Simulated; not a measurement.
# SnO (model cell, started as CsCl type): following an unstable mode, part 2 of 3

Which phase does SnO (model cell, started as CsCl type) fall into along its unstable mode, and how much energy does it gain?

DFT PBEsol, scalar-relativistic, plane waves, PAW.

So far, highest frequency on the path or at a solved wavevector (cm⁻¹): step 2 (phonons on a q mesh) 330. Also lowest frequency on the path (cm⁻¹): step 2 -283.

The structure was built from a prototype and need not be the compound's stable phase.

## 6. Relaxation from the frozen mode

Starting from the lowest point found, all atoms and the cell are let go, so that strain and other modes of the same symmetry can join in.

input.yaml reads:

```yaml
crystal:
  lattice:
    - [3.0805550157, 0.0, 0.0]
    - [0.0, 3.0805550157, 0.0]
    - [0.0, 0.0, 3.0805550157]
  atoms:
    - { symbol: Sn, position: [0.0151553925, -0.0151553925, -0.0151553925] }
    - { symbol: O, position: [0.3875494319, 0.6124505681, 0.6124505681] }
kpoints:
  mp_grid: { grid: [12, 12, 12] }
hamiltonian:
  xc: pbesol
scf:
  occupations: { method: methfessel_paxton, width: 0.15 }
output:
  forces: true
  stress: true
  eigenvalues: true
relax:
  adjacent_minimum: "off"
  f_tol: 0.002
  max_steps: 120
  cell: { stress_tol: 0.03 }
```

Launch:

```
$ dft run input.yaml --threads 4 --pin off --max-ram 7168MiB --backend cpu --events-out ev --progress --plain --runs-dir out
```

Numbers of over 12 decimals in the logs are rounded to 6 here.

What it wrote:

```text
[...]
Crystal: 2 atoms, lattice volume = 29.234 Å³
Basis set: ecut = 420 eV, 587 PW (Γ), exchange–correlation on 48×48×48 points (8 copies of the dense FFT grid, shifted against one another)
Bands: 14, of which v1, the nominal top of the filled ones, is band 10 counted from 1 (9 counted from 0)
Symmetry: 6 space group operations
[...]
k-points: 189 of 1728 (time reversal used)
[...]
SCF iter   1: F=—  HF=-6509.591584 eV  |F-HF|=—  |Δ(HF+E_count)|=         —  Δρ=1.48e-2  dr2=5.55e-2  ethr=1.77e-3  ⟨swp⟩=5.0  Hψ=13991  notcnv=0
[...]
SCF iter   6: F=-6509.577869 eV  HF=-6509.577869 eV  |F-HF|=1.01e-8  |Δ(HF+E_count)|=   1.00e-7  S|Δr|=    0.00e0  Δρ=7.81e-6  dr2=5.54e-9  ethr=5.00e-10  ⟨swp⟩=5.1  Hψ=11447  notcnv=0
SCF 1 converged in 6 iterations: F = -6509.577869 eV  dr2 = 5.54e-9
[...]
relax step   1: F+E_penalty+E_count = -6509.57786942 eV  Δ(F+E_penalty+E_count) = +0.000e0 eV  max|allowed force component| = 4.429e-1 eV/Å  Δτ_max = 0.0000 Å  P = +12.468 GPa  Ω = 29.234 Å³  (6 SCF iters, dr2 threshold 1.00e-7 eV, accepted)
Crystal: 2 atoms, lattice volume = 31.606 Å³
Basis set: ecut = 420 eV, 631 PW (Γ), exchange–correlation on 48×48×48 points (8 copies of the dense FFT grid, shifted against one another)
[...]
SCF iter   5: F=-6509.715615 eV  HF=-6509.715615 eV  |F-HF|=1.00e-8  |Δ(HF+E_count)|=   5.78e-7  S|Δr|=    0.00e0  Δρ=1.21e-5  dr2=3.21e-8  ethr=1.00e-9  ⟨swp⟩=6.3  Hψ=13408  notcnv=0
SCF 2 converged in 5 iterations: F = -6509.715615 eV  dr2 = 3.21e-8
relax step   2: F+E_penalty+E_count = -6509.71561504 eV  Δ(F+E_penalty+E_count) = -1.377e-1 eV  max|allowed force component| = 9.035e-2 eV/Å  Δτ_max = 0.0267 Å  P = +2.948 GPa  Ω = 31.606 Å³  energy of the carried Pulay correction = -7.286e-3 eV  (5 SCF iters, dr2 threshold 2.00e-7 eV, accepted)
Crystal: 2 atoms, lattice volume = 32.724 Å³
Basis set: ecut = 420 eV, 655 PW (Γ), exchange–correlation on 48×48×48 points (8 copies of the dense FFT grid, shifted against one another)
[...]
SCF iter   5: F=-6509.782298 eV  HF=-6509.782298 eV  |F-HF|=1.93e-9  |Δ(HF+E_count)|=   2.14e-7  S|Δr|=    0.00e0  Δρ=1.04e-5  dr2=1.29e-8  ethr=1.00e-9  ⟨swp⟩=6.2  Hψ=12404  notcnv=0
SCF 3 converged in 5 iterations: F = -6509.782298 eV  dr2 = 1.29e-8
relax step   3: F+E_penalty+E_count = -6509.78229847 eV  Δ(F+E_penalty+E_count) = -6.668e-2 eV  max|allowed force component| = 3.320e-3 eV/Å  Δτ_max = 0.0339 Å  P = +0.079 GPa  Ω = 32.724 Å³  energy of the carried Pulay correction = -1.053e-2 eV  (5 SCF iters, dr2 threshold 2.00e-7 eV, accepted)
[... from here on, the SCF cycles and remarks between the steps are left out ...]
relax step   4: F+E_penalty+E_count = -6509.84470722 eV  Δ(F+E_penalty+E_count) = -6.241e-2 eV  max|allowed force component| = 4.935e-2 eV/Å  Δτ_max = 0.0359 Å  P = +0.794 GPa  Ω = 32.671 Å³  energy of the carried Pulay correction = -1.038e-2 eV  (5 SCF iters, dr2 threshold 2.00e-7 eV, accepted)
relax step   5: F+E_penalty+E_count = -6509.86821895 eV  Δ(F+E_penalty+E_count) = -2.351e-2 eV  max|allowed force component| = 4.091e-3 eV/Å  Δτ_max = 0.0254 Å  P = -0.148 GPa  Ω = 32.869 Å³  energy of the carried Pulay correction = -1.094e-2 eV  (5 SCF iters, dr2 threshold 2.00e-7 eV, accepted)
relax step   6: F+E_penalty+E_count = -6509.86844717 eV  Δ(F+E_penalty+E_count) = -2.282e-4 eV  max|allowed force component| = 2.435e-3 eV/Å  Δτ_max = 0.0009 Å  P = -0.015 GPa  Ω = 32.818 Å³  energy of the carried Pulay correction = -1.079e-2 eV  (3 SCF iters, dr2 threshold 1.28e-7 eV, accepted)
relax step   7: F+E_penalty+E_count = -6509.86844440 eV  Δ(F+E_penalty+E_count) = +2.769e-6 eV  max|allowed force component| = 3.373e-4 eV/Å  Δτ_max = 0.0003 Å  P = +0.001 GPa  Ω = 32.819 Å³  energy of the carried Pulay correction = -1.080e-2 eV  (3 SCF iters, dr2 threshold 2.66e-9 eV, accepted)
relax step   8: F+E_penalty+E_count = -6509.94188961 eV  Δ(F+E_penalty+E_count) = -7.345e-2 eV  max|allowed force component| = 1.807e-2 eV/Å  Δτ_max = 0.0000 Å  P = +2.417 GPa  Ω = 32.819 Å³  stress off target by 6.03e0 GPa  SCF on the basis re-selected at this cell (its energy is not comparable with the rows above)  (8 SCF iters)
relax step   9: F+E_penalty+E_count = -6509.97543872 eV  Δ(F+E_penalty+E_count) = -3.355e-2 eV  max|allowed force component| = 1.989e-3 eV/Å  Δτ_max = 0.0269 Å  P = +1.180 GPa  Ω = 33.663 Å³  energy of the carried Pulay correction = -2.905e-3 eV  (5 SCF iters, dr2 threshold 2.00e-7 eV, accepted)
relax step  10: F+E_penalty+E_count = -6509.98542698 eV  Δ(F+E_penalty+E_count) = -9.988e-3 eV  max|allowed force component| = 3.033e-2 eV/Å  Δτ_max = 0.0277 Å  P = +0.459 GPa  Ω = 34.443 Å³  energy of the carried Pulay correction = -6.081e-3 eV  (6 SCF iters, dr2 threshold 2.00e-7 eV, accepted)
relax step  11: F+E_penalty+E_count = -6509.98508482 eV  Δ(F+E_penalty+E_count) = +3.422e-4 eV  max|allowed force component| = 2.549e-3 eV/Å  Δτ_max = 0.0004 Å  P = -0.010 GPa  Ω = 34.599 Å³  energy of the carried Pulay correction = -6.734e-3 eV  (4 SCF iters, dr2 threshold 2.00e-7 eV, accepted)
relax step  12: F+E_penalty+E_count = -6509.98512969 eV  Δ(F+E_penalty+E_count) = -4.487e-5 eV  max|allowed force component| = 3.298e-4 eV/Å  Δτ_max = 0.0001 Å  P = -0.000 GPa  Ω = 34.589 Å³  energy of the carried Pulay correction = -6.694e-3 eV  (4 SCF iters, dr2 threshold 4.88e-9 eV, accepted)
relax step  13: F+E_penalty+E_count = -6509.99788515 eV  Δ(F+E_penalty+E_count) = -1.276e-2 eV  max|allowed force component| = 8.598e-3 eV/Å  Δτ_max = 0.0000 Å  P = +0.231 GPa  Ω = 34.589 Å³  stress off target by 9.26e-1 GPa  SCF on the basis re-selected at this cell (its energy is not comparable with the rows above)  (7 SCF iters)
relax step  14: F+E_penalty+E_count = -6509.99854056 eV  Δ(F+E_penalty+E_count) = -6.554e-4 eV  max|allowed force component| = 4.752e-3 eV/Å  Δτ_max = 0.0061 Å  P = +0.087 GPa  Ω = 34.766 Å³  energy of the carried Pulay correction = -5.801e-4 eV  (5 SCF iters, dr2 threshold 2.00e-7 eV, accepted)
relax step  15: F+E_penalty+E_count = -6509.99837044 eV  Δ(F+E_penalty+E_count) = +1.701e-4 eV  max|allowed force component| = 1.625e-3 eV/Å  Δτ_max = 0.0006 Å  P = -0.046 GPa  Ω = 34.830 Å³  energy of the carried Pulay correction = -7.741e-4 eV  (5 SCF iters, dr2 threshold 8.65e-8 eV, accepted)
relax step  16: F+E_penalty+E_count = -6509.99842732 eV  Δ(F+E_penalty+E_count) = -5.688e-5 eV  max|allowed force component| = 5.331e-5 eV/Å  Δτ_max = 0.0000 Å  P = +0.000 GPa  Ω = 34.811 Å³  energy of the carried Pulay correction = -7.198e-4 eV  (4 SCF iters, dr2 threshold 5.74e-9 eV, accepted)
relax step  17: F+E_penalty+E_count = -6509.99924076 eV  Δ(F+E_penalty+E_count) = -8.134e-4 eV  max|allowed force component| = 4.565e-4 eV/Å  Δτ_max = 0.0000 Å  P = +0.009 GPa  Ω = 34.811 Å³  stress off target by 7.50e-2 GPa  SCF on the basis re-selected at this cell (its energy is not comparable with the rows above)  (6 SCF iters)
relax step  18: F+E_penalty+E_count = -6509.99920604 eV  Δ(F+E_penalty+E_count) = +3.473e-5 eV  max|allowed force component| = 4.167e-5 eV/Å  Δτ_max = 0.0005 Å  P = +0.001 GPa  Ω = 34.825 Å³  energy of the carried Pulay correction = -4.562e-5 eV  (4 SCF iters, dr2 threshold 1.41e-8 eV, accepted)
[...]
SCF iter   5: F=-6509.999243 eV  HF=-6509.999243 eV  |F-HF|=1.82e-12  |Δ(HF+E_count)|=  1.09e-11  S|Δr|=    0.00e0  Δρ=1.30e-7  dr2=2.39e-12  ethr=1.00e-12  ⟨swp⟩=5.9  Hψ=10513  notcnv=0
SCF 19 converged in 5 iterations: F = -6509.999243 eV  dr2 = 2.39e-12
relax step  19: F+E_penalty+E_count = -6509.99924340 eV  Δ(F+E_penalty+E_count) = -3.736e-5 eV  max|allowed force component| = 5.634e-6 eV/Å  Δτ_max = 0.0000 Å  P = +0.002 GPa  Ω = 34.825 Å³  stress off target by 1.31e-2 GPa  SCF on the basis re-selected at this cell (its energy is not comparable with the rows above)  (5 SCF iters)
[...]
SCF converged after 5 iterations
[...]
Free energy (F): -6509.999243 eV
[...]
Internal energy: -6509.999243 eV  (E = F + TS)
E sigma→0 (E₀):  -6509.999243 eV
Fermi energy:    10.048725 eV
[...]
--- Stress (GPa, compression-positive) ---
        0.001839      -0.005639      -0.005639
       -0.005639       0.001839       0.005639
       -0.005639       0.005639       0.001839
  P = ⅓ Tr σ = 0.0018 GPa (0.018 kbar)
--- Band table (eV; the first three rows and the last of 189) ---
  k-point 0: bands = [... 6 lower, 3.1087, 6.1917, 6.1917, 6.4045, 14.0590, 14.0590, 18.2004, 20.6608]
  k-point 1: bands = [... 6 lower, 2.9713, 6.1822, 6.2123, 6.4658, 13.8900, 14.1675, 17.8429, 20.6298]
  k-point 2: bands = [... 6 lower, 2.6088, 6.1573, 6.1955, 6.7157, 13.3494, 14.4780, 17.4648, 20.3241]
  k-point 188: bands = [... 6 lower, 2.8569, 5.2163, 5.2163, 7.1110, 12.4496, 12.4496, 12.6435, 17.8855]
--- Relaxed structure (15 steps of the walk, 15 accepted, 4 SCFs on fresh bases) ---
  F+E_penalty+E_count = -6509.99924340 eV   max|allowed force component| = 5.634e-6 eV/Å   (the final SCF, on the basis selected at the relaxed cell)
  cell:  # Å, volume = 34.8252 Å³
    - [3.306254, -0.379099, -0.379099]
    - [-0.379099, 3.306254, 0.379099]
    - [-0.379099, 0.379099, 3.306254]
  atoms:
    - { symbol: Sn, position: [0.049727, -0.049727, -0.049727] }
    - { symbol: O, position: [0.352978, 0.647022, 0.647022] }
```

Elapsed: 37 s, on 4 threads of Arm Neoverse V2, shared host; peak memory 0.44 GiB; 2.4 min of CPU time.

Step by step:

```
step  energy less that of the first step (eV)  largest force component (eV/Å)  pressure (GPa)  volume (Å³)
   1                                   0.0000                          0.4429           12.47        29.23
   2                                  -0.1377                          0.0903            2.95        31.61
   3                                  -0.2044                          0.0033            0.08        32.72
   4                                  -0.2668                          0.0493            0.79        32.67
   5                                  -0.2904                          0.0041           -0.15        32.87
   6                                  -0.2906                          0.0024           -0.02        32.82
   7                                  -0.2906                          0.0003            0.00        32.82
  8*                                  -0.3640                          0.0181            2.42        32.82
   9                                  -0.3976                          0.0020            1.18        33.66
  10                                  -0.4076                          0.0303            0.46        34.44
  11                                  -0.4072                          0.0025           -0.01        34.60
  12                                  -0.4073                          0.0003            0.00        34.59
 13*                                  -0.4200                          0.0086            0.23        34.59
  14                                  -0.4207                          0.0048            0.09        34.77
  15                                  -0.4205                          0.0016           -0.05        34.83
  16                                  -0.4206                          0.0001            0.00        34.81
 17*                                  -0.4214                          0.0005            0.01        34.81
  18                                  -0.4213                          0.0000            0.00        34.83
 19*                                  -0.4214                          0.0000            0.00        34.83
```

Relaxation steps marked * repeat the geometry before them on a plane-wave basis chosen anew for their cell, so energy and pressure can jump there.

Forces are held to the 6 operations that the run works with; a distortion that breaks them can't arise in this run.

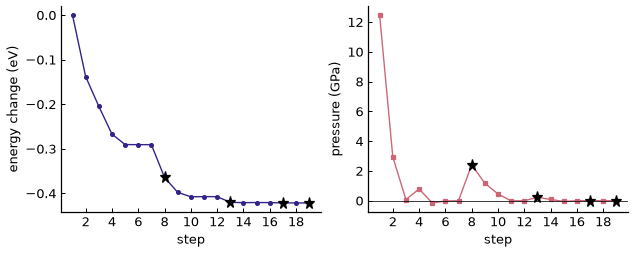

Energy and pressure along the relaxation. Stars mark steps on a basis chosen anew.

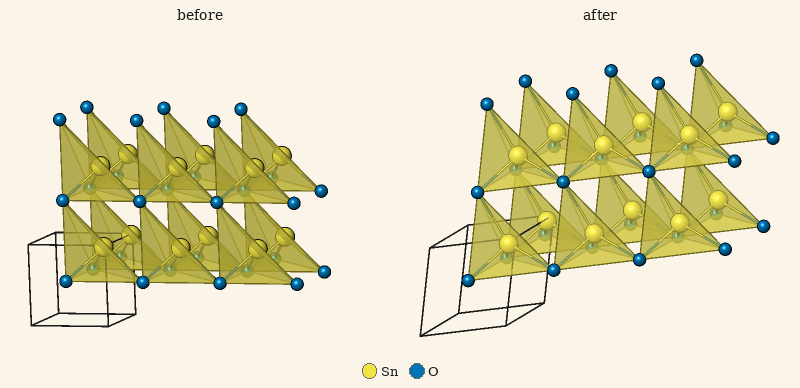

The structure before and after the relaxation, drawn at the same scale.

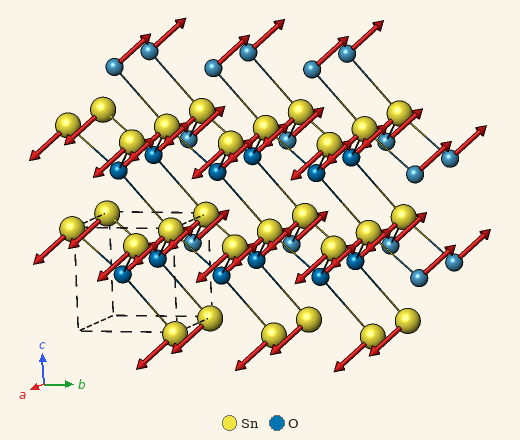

Displacements in the relaxation, exaggerated, measured against the changing cell; the longest in the cell stands for 0.24 Å. 2×3×2 cells are drawn. Some periodic images of atoms are drawn too.

| cell as run | before | after | change |
| --- | --- | --- | --- |
| a (Å) | 3.081 | 3.349 | +8.7 % |
| b (Å) | 3.081 | 3.349 | +8.7 % |
| c (Å) | 3.081 | 3.349 | +8.7 % |
| α (°) | 90.00 | 76.33 | -15.2 % |
| β (°) | 90.00 | 103.67 | +15.2 % |
| γ (°) | 90.00 | 103.67 | +15.2 % |
| volume (Å³/atom) | 14.62 | 17.41 | +19.1 % |

The atoms that moved most (Å, as changes of fractional coordinates times the final cell):

```csv
atom,dx,dy,dz,length
Sn1,0.141,-0.141,-0.141,0.243
O2,-0.141,0.141,0.141,0.243
```

The relaxed structure:

```
Sn O
1.0
     3.30625   -0.37910   -0.37910
    -0.37910    3.30625    0.37910
    -0.37910    0.37910    3.30625
Sn O
1 1
Direct
  0.04973 0.95027 0.95027
  0.35298 0.64702 0.64702
```

Numbers from this step:

```
pressure          : 0.001839 GPa
volume per atom   : 17.41 Å³
gap on the k-mesh : 1.413 eV
```

The distorted start has space group R3m; the relaxation ends in R3m.

## 7. The new phase in its own primitive cell

The relaxed structure is symmetrised, reduced to its primitive cell and relaxed tightly, as its phonons need.

input.yaml reads:

```yaml
crystal:
  lattice:
    - [2.0698113766, 1.1950061554, 2.34661268]
    - [-2.0698113766, 1.1950061554, 2.34661268]
    - [0.0, -2.3900123109, 2.34661268]
  atoms:
    - { symbol: Sn, position: [0.0497265205, 0.0497265205, 0.0497265205] }
    - { symbol: O, position: [0.3529783039, 0.3529783039, 0.3529783039] }
kpoints:
  mp_grid: { grid: [9, 9, 9] }
hamiltonian:
  xc: pbesol
scf:
  occupations: { method: fixed }
output:
  forces: true
  stress: true
  eigenvalues: true
relax:
  adjacent_minimum: "off"
  f_tol: 0.001
  max_steps: 60
  cell: { stress_tol: 0.01 }
```

What it wrote:

```text
[...]
Crystal: 2 atoms, lattice volume = 34.825 Å³
Basis set: ecut = 420 eV, 679 PW (Γ), exchange–correlation on 48×48×48 points (8 copies of the dense FFT grid, shifted against one another)
Bands: 14, of which v1, the nominal top of the filled ones, is band 10 counted from 1 (9 counted from 0)
Symmetry: 6 space group operations
[...]
k-points: 85 of 729 (time reversal used)
[...]
k-point 84: bands = [... 6 lower, 2.8634, 4.8681, 5.1710, 7.5216, 11.7506, 12.6358, 13.3617, 18.2129]
--- Relaxed structure (2 steps of the walk, 2 accepted, 1 SCFs on fresh bases) ---
[...]
cell:  # Å, volume = 34.8306 Å³
    - [2.069766, 1.194980, 2.347081]
    - [-2.069766, 1.194980, 2.347081]
    - [0, -2.389960, 2.347081]
  atoms:
    - { symbol: Sn, position: [0.049755, 0.049755, 0.049755] }
    - { symbol: O, position: [0.352949, 0.352949, 0.352949] }
[key lines of the parts left out:]
SCF converged after 6 iterations
Free energy (F): -6509.999238 eV
Fermi energy:    9.338873 eV
P = ⅓ Tr σ = -0.0009 GPa (-0.009 kbar)
```

Wall time 3.2 s (4 threads); peak memory 0.37 GiB.

Little changed from the start: no atom moved by 0.005 Å and no cell edge by 0.1 %.

This step gave:

```yaml
pressure: -9.21e-4 GPa
gap_on_the_k_mesh: 1.512 eV
volume_per_atom: 17.42 Å³
direct_gap_on_mesh: 1.724 eV
```

The largest force component left is 0.28 meV/Å and the pressure is -0.001 GPa, within the tolerances set. The cell now holds 17.42 Å³/atom.

[end of part 2 of 3]

[Logs are printed without paths, hosts, clocks, repeated set-up lines and the standing remarks that a program may print on its own settings, such as how far it seeks lower states.]

[Hosts, paths, dates, database ids (printed as entryN), source tags and the programs' standing remarks are cut or masked in the printed files.]
